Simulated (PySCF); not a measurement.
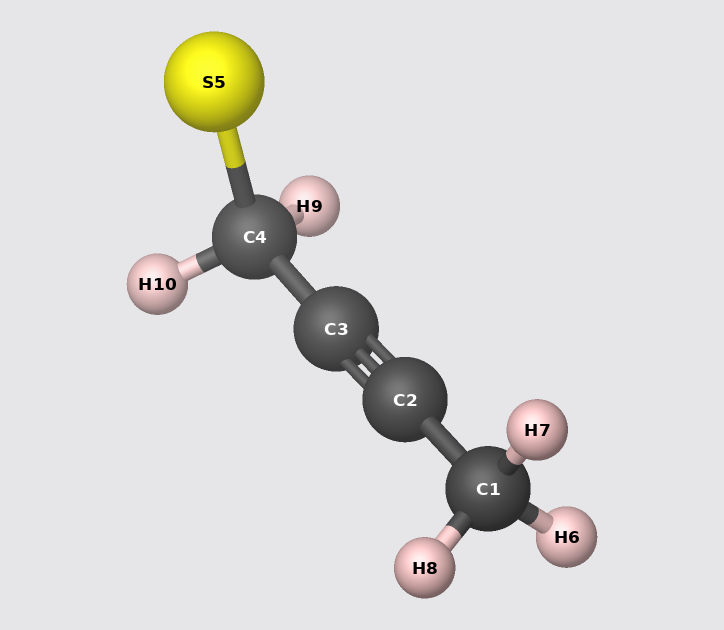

Charge 0, doublet. The computed structure is the end point of a GFN2-xTB optimisation. No frequency run is at hand to confirm it as a minimum. Computed with UKS B3LYP, pcH-1 on C H S, non-relativistic (PySCF 2.14.0). The run warned: orbitally degenerate or nearly so: second-order g, spin-orbit hyperfine and D do not apply. Fermi-contact and spin-dipolar terms alone, no spin-orbit part.

Question. Which nucleus has the largest dipolar (anisotropic) hyperfine coupling?

Answer. 33S at S5: principal values −89.7, −87.8, 177.5 MHz.

List the isotropic and dipolar parts for the nuclei with the largest dipolar parts, one of each equivalent set. Atoms whose distances differ by more than 0.02 Å in this geometry are listed apart.

| atom | isotope | a_iso (MHz) | dipolar part (MHz) |
| --- | --- | --- | --- |
| S5 | 33S | 14.6 | −89.7, −87.8, 177.5 |
| H9 | 1H | 80.0 | −5.4, −2.3, 7.7 |
| H10 | 1H | 78.7 | −5.4, −2.3, 7.7 |
| C4 | 13C | −16.7 | −3.4, −1.8, 5.1 |
| C2 | 13C | −0.6 | −1.6, 0.5, 1.0 |
| C3 | 13C | −1.3 | −0.8, −0.7, 1.5 |
| H7 | 1H | −0.9 | −0.5, −0.5, 1.1 |
| H8 | 1H | 0.4 | −0.4, −0.4, 0.9 |

The PySCF run behind this (10 atoms in its input) took 22 s of wall time on one thread of Arm Neoverse V1, with a peak memory of 0.68 GiB. The host was shared with other jobs.
